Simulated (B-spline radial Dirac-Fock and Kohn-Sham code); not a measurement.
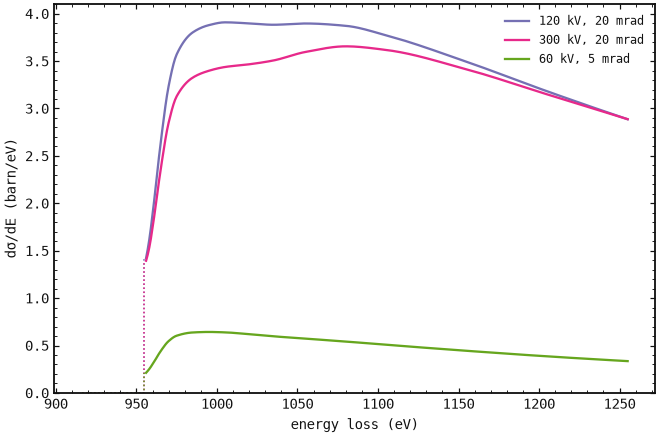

Energy-differential cross section of an inner-shell edge in electron energy loss, for the beam voltage and collection angle in the key. It refers to the berkelium atom, N4 (4d3/2) edge at 955.0 eV. The calculation used the first Born approximation on oscillator strengths in a Dirac–Hartree–Slater potential with a Latter tail, continuum alone (no white lines or fine structure) (a radial B-spline solver).

### What partial cross section goes with a 100 eV window at 120 kV, 20 mrad?

360 barn.

### What shape has the edge at 120 kV, 20 mrad?

A delayed maximum about 50 eV above the edge; the outgoing f wave must pass a centrifugal barrier.
